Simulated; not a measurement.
Run report: ThSb, geometry relaxation

The run: geometry relaxation of ThSb (P-6m2, 2 atoms in the cell). Method and program: DFT PBE, scalar-relativistic, plane waves, PAW, no spin polarisation.

The structure was built on a prototype by a generator; it need not be a known phase. Figures and captions count atoms from 1; the log counts them from 0 in places.

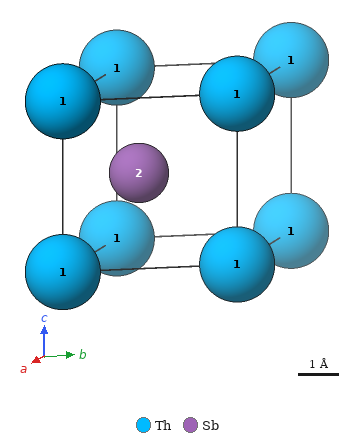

*The input geometry (spheres-only view of the cell of the calculation, seen slightly off an axis; atoms are numbered from 1 in the order of the input).*

### The input
```yaml
crystal:
  lattice:
    - [4.5387215044, 0.0, 0.0]
    - [-2.2693607522, 3.9306481235, 0.0]
    - [0.0, 0.0, 4.4295673213]
  atoms:
    - { symbol: Th, position: [0.0, 0.0, 0.0] }
    - { symbol: Sb, position: [0.6666666667, 0.3333333333, 0.5] }
basis:
  ecutwfc: 420
  ecutrho_ratio: 4
kpoints:
  mp_grid: { grid: [6, 6, 4] }
hamiltonian:
  xc: pbe
scf:
  occupations: { method: gaussian, width: 0.05 }
output:
  forces: true
  stress: true
  eigenvalues: true
relax:
  f_tol: 0.04
  max_steps: 40
  cell: { stress_tol: 0.4, fix: [volume] }
```

Run as:
```bash
dft run input.yaml --threads 2 --pin off --max-ram 3072MiB --backend cpu --events-out ev --progress --plain --runs-dir out
```

### The program's output
```
Engine: dft, aarch64-unknown-linux-gnu
Pseudopotentials: kind: paw
Pseudopotential: Th, paw, valence charge 12, recommended cutoff 420 eV (normal), Th.paw
Pseudopotential: Sb, paw, valence charge 15, recommended cutoff 420 eV (normal), Sb.paw
Functional definition: PBE
  parameter kappa = 0.804
  parameter beta = 0.06672455060314922
  exchange = pbe_x(kappa = kappa, mu = beta*pi^2/3)
  correlation = pbe_c(beta = beta)
Crystal: 2 atoms, lattice volume = 79.024 Å³
Basis set: ecut = 420 eV, 1557 PW (Γ), exchange–correlation on 64×64×60 points (8 copies of the dense FFT grid, shifted against one another)
Bands: 18, of which v1, the nominal top of the filled ones, is band 14 counted from 1 (13 counted from 0)
Symmetry: 12 space group operations
Space group: P-6m2 (ITA 187), of the structure as read, at distance tolerance 4.3e-5 Å
k-points: 21 of 144 (time reversal used)
Non-local potential: Th, projectors of the file, l = 0: 3, l = 1: 2, l = 2: 2, l = 3: 3
Non-local potential: Sb, projectors of the file, l = 0: 2, l = 1: 2, l = 2: 2, l = 3: 2
PAW form: soft (Blöchl's): semilocal exchange-correlation on the pseudo side does not see the compensation charge
PAW one-centre angular grid: Th, 590 points (default); XC on 64 Gauss nodes
PAW one-centre angular grid: Sb, 590 points (default); XC on 64 Gauss nodes
Initial density: superposition of atomic densities (neutral atoms: chi_scale 0, normalization atom), corrected by the library's trained network
Initial wavefunctions: pseudopotential atomic-orbital guess
Functional: x = pbe(κ = 0.804, μ = 0.2195149727645171), c = pbe(β = 0.06672455060314922)
SCF iter   1: F=—  HF=-19719.153702 eV  |F-HF|=—  |Δ(HF+E_count)|=         —  Δρ=5.89e-3  dr2=1.72e-2  ethr=1.77e-3  ⟨swp⟩=5.2  Hψ=1675  notcnv=0
preconditioner: auto → Kerker (q_TF=auto, 2.281 Å⁻¹)  [metal: Δε(μ)=0.038 eV  Ē_g=4.204 eV  σ=0.050 eV  W_gap=0.37  n_scr=20 (ndim 8)  ℏωp=12.5 eV  f_vac=0.000  D(μ)=4.51/eV (n_scr^D=46)]
SCF iter   2: F=—  HF=-19719.156619 eV  |F-HF|=—  |Δ(HF+E_count)|=   2.92e-3  Δρ=3.56e-3  dr2=7.89e-3  ethr=6.38e-5  ⟨swp⟩=2.2  Hψ=675  notcnv=0  defer=1
SCF iter   3: F=—  HF=-19719.158880 eV  |F-HF|=—  |Δ(HF+E_count)|=   2.26e-3  Δρ=7.36e-4  dr2=6.91e-4  ethr=2.92e-5  ⟨swp⟩=2.0  Hψ=493  notcnv=0  defer=2
SCF iter   4: F=—  HF=-19719.158707 eV  |F-HF|=—  |Δ(HF+E_count)|=   1.74e-4  Δρ=3.56e-4  dr2=2.03e-4  ethr=2.56e-6  ⟨swp⟩=2.0  Hψ=582  notcnv=0  defer=2
SCF iter   5: F=—  HF=-19719.158701 eV  |F-HF|=—  |Δ(HF+E_count)|=   6.22e-6  Δρ=1.41e-4  dr2=1.56e-5  ethr=7.51e-7  ⟨swp⟩=2.4  Hψ=533  notcnv=0  defer=2
SCF iter   6: F=—  HF=-19719.158698 eV  |F-HF|=—  |Δ(HF+E_count)|=   2.78e-6  Δρ=3.37e-5  dr2=9.06e-7  ethr=5.77e-8  ⟨swp⟩=2.9  Hψ=653  notcnv=0  defer=3
SCF iter   7: F=-19719.158699 eV  HF=-19719.158699 eV  |F-HF|=4.41e-8  |Δ(HF+E_count)|=   8.30e-7  Δρ=7.73e-6  dr2=8.63e-8  ethr=3.70e-10  ⟨swp⟩=5.8  Hψ=1956  notcnv=0
SCF 1 converged in 7 iterations: F = -19719.158699 eV  dr2 = 8.63e-8
  greatest PAW one-centre occupation: 0.995 electrons in one spin orbital (limit 2), on the Sb atom at site 1 (counted from 0), in its partial waves of l = 2
relax step   1: F+E_penalty+E_count = -19719.15869862 eV  Δ(F+E_penalty+E_count) = +0.000e0 eV  max|allowed force component| = 3.701e-17 eV/Å  Δτ_max = 0.0000 Å  P = -9.500 GPa  Ω = 79.024 Å³  fix = [volume]  reactions: volume -9.500 GPa  (7 SCF iters, dr2 threshold 1.00e-7 eV, accepted)
Initial density: handed on by an earlier stage of this run
Initial wavefunctions: those handed on with the density
iter 1 solved again at ethr=3.54e-5 eV; its pass at ethr=3.10e-3 eV (dr2=9.57e-3 eV) is discarded
SCF iter   1: F=—  HF=-19719.181418 eV  |F-HF|=—  |Δ(HF+E_count)|=         —  Δρ=2.50e-3  dr2=1.00e-2  ethr=3.54e-5  ⟨swp⟩=2.2  Hψ=3144  notcnv=0
preconditioner: auto → Kerker (q_TF=auto, 2.281 Å⁻¹)  [metal: Δε(μ)=0.039 eV  Ē_g=4.310 eV  σ=0.050 eV  W_gap=0.41  n_scr=20 (ndim 8)  ℏωp=12.5 eV  f_vac=0.000  D(μ)=4.25/eV (n_scr^D=40)]
SCF iter   2: F=—  HF=-19719.179812 eV  |F-HF|=—  |Δ(HF+E_count)|=   1.61e-3  Δρ=1.46e-3  dr2=3.74e-3  ethr=3.54e-5  ⟨swp⟩=1.2  Hψ=383  notcnv=0
SCF iter   3: F=—  HF=-19719.178849 eV  |F-HF|=—  |Δ(HF+E_count)|=   9.63e-4  Δρ=2.23e-4  dr2=9.32e-5  ethr=1.38e-5  ⟨swp⟩=2.0  Hψ=443  notcnv=0
SCF iter   4: F=—  HF=-19719.178827 eV  |F-HF|=—  |Δ(HF+E_count)|=   2.18e-5  Δρ=7.76e-5  dr2=8.18e-6  ethr=3.45e-7  ⟨swp⟩=2.4  Hψ=549  notcnv=0
SCF iter   5: F=—  HF=-19719.178828 eV  |F-HF|=—  |Δ(HF+E_count)|=   1.27e-6  Δρ=2.60e-5  dr2=9.32e-7  ethr=3.03e-8  ⟨swp⟩=2.1  Hψ=488  notcnv=0
SCF iter   6: F=-19719.178828 eV  HF=-19719.178828 eV  |F-HF|=2.59e-9  |Δ(HF+E_count)|=   1.51e-7  Δρ=9.17e-6  dr2=8.52e-8  ethr=7.41e-10  ⟨swp⟩=7.5  Hψ=2030  notcnv=0
SCF 2 converged in 6 iterations: F = -19719.178828 eV  dr2 = 8.52e-8
relax step   2: F+E_penalty+E_count = -19719.17882835 eV  Δ(F+E_penalty+E_count) = -2.013e-2 eV  max|allowed force component| = 3.007e-17 eV/Å  Δτ_max = 0.0000 Å  P = -9.020 GPa  Ω = 79.024 Å³  energy of the carried Pulay correction = +5.377e-6 eV  fix = [volume]  reactions: volume -9.020 GPa  (6 SCF iters, dr2 threshold 2.00e-7 eV, accepted)
Initial wavefunctions: pseudopotential atomic-orbital guess (no wavefunctions were taken with the density)
iter 1 solved again at ethr=3.73e-7 eV; its pass at ethr=3.10e-3 eV (dr2=1.01e-4 eV) is discarded
SCF iter   1: F=—  HF=-19719.178815 eV  |F-HF|=—  |Δ(HF+E_count)|=         —  Δρ=2.71e-5  dr2=1.43e-7  ethr=3.73e-7  ⟨swp⟩=4.0  Hψ=2963  notcnv=0
preconditioner: auto → Kerker (q_TF=auto, 2.281 Å⁻¹)  [metal: Δε(μ)=0.047 eV  Ē_g=4.273 eV  σ=0.050 eV  W_gap=0.45  n_scr=20 (ndim 8)  ℏωp=12.5 eV  f_vac=0.000  D(μ)=4.47/eV (n_scr^D=46)]
SCF iter   2: F=—  HF=-19719.178814 eV  |F-HF|=—  |Δ(HF+E_count)|=   1.13e-6  Δρ=1.49e-5  dr2=6.07e-8  ethr=5.29e-10  ⟨swp⟩=2.9  Hψ=711  notcnv=0
SCF iter   3: F=—  HF=-19719.178814 eV  |F-HF|=—  |Δ(HF+E_count)|=   1.09e-7  Δρ=2.10e-6  dr2=6.43e-9  ethr=2.25e-10  ⟨swp⟩=2.3  Hψ=531  notcnv=0
SCF iter   4: F=-19719.178814 eV  HF=-19719.178814 eV  |F-HF|=8.73e-11  |Δ(HF+E_count)|=   1.01e-9  Δρ=8.11e-7  dr2=1.07e-9  ethr=4.74e-12  ⟨swp⟩=3.4  Hψ=1592  notcnv=0
SCF 3 converged in 4 iterations: F = -19719.178814 eV  dr2 = 1.07e-9
relax step   3: F+E_penalty+E_count = -19719.17881444 eV  Δ(F+E_penalty+E_count) = +1.392e-5 eV  max|allowed force component| = 2.776e-17 eV/Å  Δτ_max = 0.0000 Å  P = -9.020 GPa  Ω = 79.024 Å³  fix = [volume]  reactions: volume -9.020 GPa  stress off target by 3.68e-1 GPa on what of the cell is left free  SCF on the basis re-selected at this cell (its energy is not comparable with the rows above)  (4 SCF iters)
```

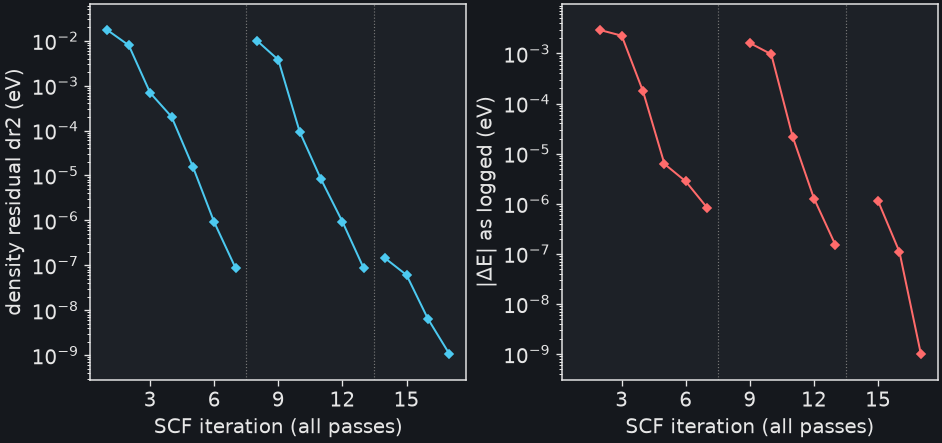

*Convergence of the self-consistent field: density residual dr2 and size of the energy change against the SCF iteration. The dotted lines part the SCF passes of the relaxation: geometry steps, rejected trials and re-solves on a re-selected basis.*

The passes take 7, 6 and 4 iterations.

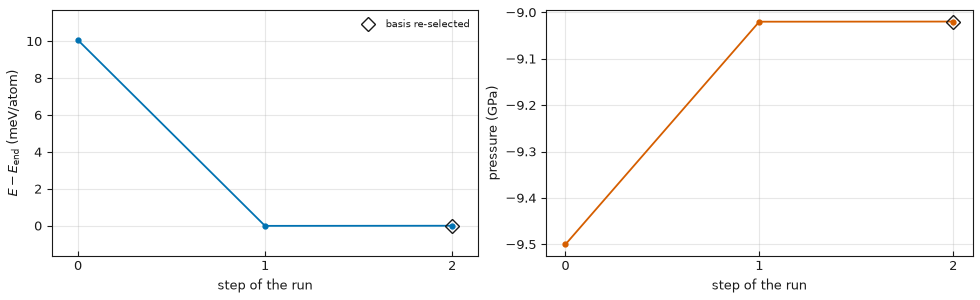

*Progress of the relaxation, step by step (the first geometry is step 0 here and step 1 in the log).*

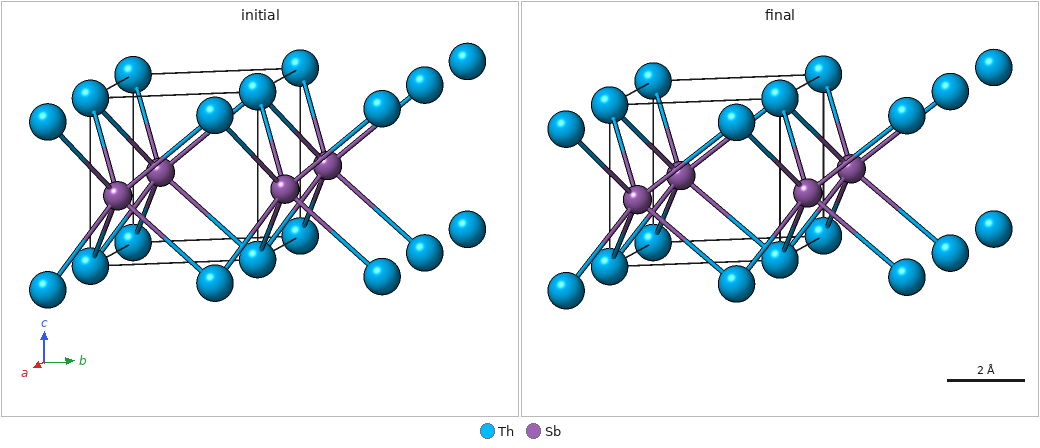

*Before (left) and after (right) the relaxation, at one scale (ball-and-stick view of the cell of the calculation, repeated 2 × 2 × 1, seen slightly off an axis).*

After 1 geometry step the energy has fallen by 10.1 meV per atom. All forces vanish by symmetry, so only the cell relaxes. Pressure: −9.50 GPa at the start and −9.02 GPa at the end. The atoms keep their places relative to the cell (all moves are under 0.005 Å). The drawn cell changes at constant volume: a = b 4.539 → 4.626 Å (+1.9 %), c 4.430 → 4.264 Å (−3.7 %). Among the contacts that change: Th1–Sb2 3.431 → 3.417 Å. Among the angles that change: Sb2–Th1–Sb2 80.4° → 77.2°, Th1–Sb2–Th1 80.4° → 77.2°, Sb2–Th1–Sb2 82.8° → 85.2°. The space group stays P-6m2 (No. 187). A last SCF at the same geometry on a re-selected plane-wave basis shifts the energy by +0.0 meV per atom. (Atoms are counted from 1 in the order of the input.)

```
basis re-selected at this cell: Δ(F+E_penalty+E_count) = +1.392e-5 eV, ΔP = +0.000 GPa vs the last step (what re-selecting the basis moved, of the pressure what is left beyond the Pulay correction that the steps carried, after the strain that the cell walked since its last selection, with what the two solves' SCF thresholds leave and, on support functions, any second-order correction that the steps lacked; it is no measure of the basis error at this ecutwfc). This SCF's stress stands 3.68e-1 GPa from its target on what of the cell is left free (relax.cell.stress_tol is 4.00e-1 GPa) and its largest allowed force component is 2.78e-17 eV/Å (relax.f_tol is 4.00e-2 eV/Å): within both
SCF converged after 4 iterations
Free energy (F): -19719.178814 eV
Harris-Foulkes:  -19719.178814 eV  (|F-HF|=8.73e-11)
Internal energy: -19719.173229 eV  (E = F + TS)
E sigma→0 (E₀):  -19719.176021 eV
Entropy (-TS):   -0.005586 eV (-2.793 meV/atom)
Fermi energy:    9.712101 eV
--- Per-component energies (eV) ---
  E_band       = -244.248935
  E_kinetic    = 424.517543
  E_local      = -2268.967185  (includes V_loc(G=0)·N_el)
  E_nonlocal   = 520.533906
  E_hartree    = 946.047450
  E_xc         = -523.549633
  E_vxc        = -268.866902  (∫ρ·V_xc dr)
  E_paw        = -16625.136235  (= ΣΔE_a)
  E_vpaw       = -543.560308  (= ΣTr[D̂ρ^β])
  E_aug_tail   = -0.000002  (compensation charges beyond the density's cutoff)
  E_ewald      = -2192.619073
  E_smearing   = -0.005586  (= −TS)
  E_closure    = 0.000000  (closes the sum)
  Σ components = -19719.178814   (vs F -19719.178814, Δ=0.00e0)
--- Forces (eV/Å), atoms counted from 1 ---
  atom   1  Th     0.00000000     0.00000000    -0.00000000
  atom   2  Sb     0.00000000     0.00000000     0.00000000
  max |Σ_I F_I| component: 5.55e-17 eV/Å
--- Stress (GPa, compression-positive) ---
       -9.203955      -0.000000      -0.000000
       -0.000000      -9.203955      -0.000000
       -0.000000      -0.000000      -8.651588
  P = ⅓ Tr σ = -9.0198 GPa (-90.198 kbar)
--- Band table (eV; the first three rows and the last of 21) ---
  k-point 0: bands = ["-31.0119", "-18.6180", "-18.6180", "-18.6078", "-18.6055", "-18.6055", "-8.7177", "-8.7177", "-8.5831", "0.1853", "8.1423", "8.1423", "8.7306", "9.2324", "9.9485", "10.6296", "10.6296", "10.7626"]
  k-point 1: bands = ["-31.0084", "-18.6191", "-18.6191", "-18.6052", "-18.6052", "-18.6051", "-8.7367", "-8.7036", "-8.7036", "0.6895", "6.7852", "8.2959", "8.2959", "9.9907", "10.2101", "10.4196", "10.4196", "10.7426"]
  k-point 2: bands = ["-31.0048", "-18.6201", "-18.6201", "-18.6049", "-18.6049", "-18.6024", "-8.8822", "-8.6894", "-8.6894", "1.3404", "5.3726", "8.4115", "8.4115", "10.2949", "10.2949", "10.3371", "10.5846", "10.6662"]
  k-point 20: bands = ["-31.0002", "-18.6212", "-18.6187", "-18.6046", "-18.6036", "-18.6013", "-8.8189", "-8.8098", "-8.7905", "1.1526", "6.5609", "6.9705", "8.6087", "10.1539", "10.3178", "10.6762", "10.6997", "10.8948"]
--- Relaxed structure (2 steps of the walk, 2 accepted, 1 SCFs on fresh bases) ---
  F+E_penalty+E_count = -19719.17881444 eV   max|allowed force component| = 2.776e-17 eV/Å   (the final SCF, on the basis selected at the relaxed cell)
  cell:  # Å, volume = 79.0240 Å³
    - [4.6260994605582875, 9.518824470918191e-18, 1.3579895425457515e-34]
    - [-2.3130497302791437, 4.0063196532769645, -6.789947712728758e-35]
    - [1.325330513120575e-34, 0.0, 4.263815907152096]
  atoms:
    - { symbol: Th, position: [-3.700743415524894e-17, -1.2412768511642763e-33, -1.4836824602749686e-67] }
    - { symbol: Sb, position: [0.6666666666666666, 0.3333333333333333, 0.5] }
```

### Trajectory as extended XYZ (Å, eV, eV/Å), 3 frames, from step=1 to step=3
```
2
Lattice="4.5387 0.0000 0.0000 -2.2694 3.9306 0.0000 0.0000 0.0000 4.4296" Properties=species:S:1:pos:R:3:forces:R:3 step=1 energy=-19719.15870 pressure_GPa=-9.50
Th    0.0000    0.0000    0.0000    0.0000   0.0000   0.0000
Sb    2.2694    1.3102    2.2148    0.0000   0.0000   0.0000
2
Lattice="4.6261 0.0000 0.0000 -2.3131 4.0063 0.0000 0.0000 0.0000 4.2638" Properties=species:S:1:pos:R:3:forces:R:3 step=2 energy=-19719.17883 pressure_GPa=-9.02
Th    0.0000    0.0000    0.0000    0.0000   0.0000   0.0000
Sb    2.3131    1.3354    2.1319    0.0000   0.0000   0.0000
2
Lattice="4.6261 0.0000 0.0000 -2.3131 4.0063 0.0000 0.0000 0.0000 4.2638" Properties=species:S:1:pos:R:3:forces:R:3 step=3 energy=-19719.17881 pressure_GPa=-9.02
Th    0.0000    0.0000    0.0000    0.0000   0.0000   0.0000
Sb    2.3131    1.3354    2.1319    0.0000   0.0000   0.0000
```

### Key numbers

| quantity | value |
| --- | --- |
| outcome | converged |
| space group (tolerance 0.01 Å) | P-6m2 (187) |
| electrons treated | 27 |
| free energy | −19719.1788 eV |
| Fermi energy | 9.712 eV |
| gap on the k-point mesh | none (metallic) |
| pressure | −9.02 GPa |
| final volume | 79.02 Å³ |
| largest force (length of the vector) at the end | under 0.001 eV/Å |
| final cell | a = 4.626 Å, b = 4.626 Å, c = 4.264 Å, α = 90.00°, β = 90.00°, γ = 120.00° |
| hardware | 2 threads of Arm Neoverse V2, 24 GiB of memory available, shared host |
| wall time | 5.1 s (CPU time 9.8 s) |
| peak memory | 0.38 GiB |

### Remarks

Spin–orbit coupling is left out, which matters for Th. The cell is under a tension of 9.0 GPa at this level, so it is not at its equilibrium volume.
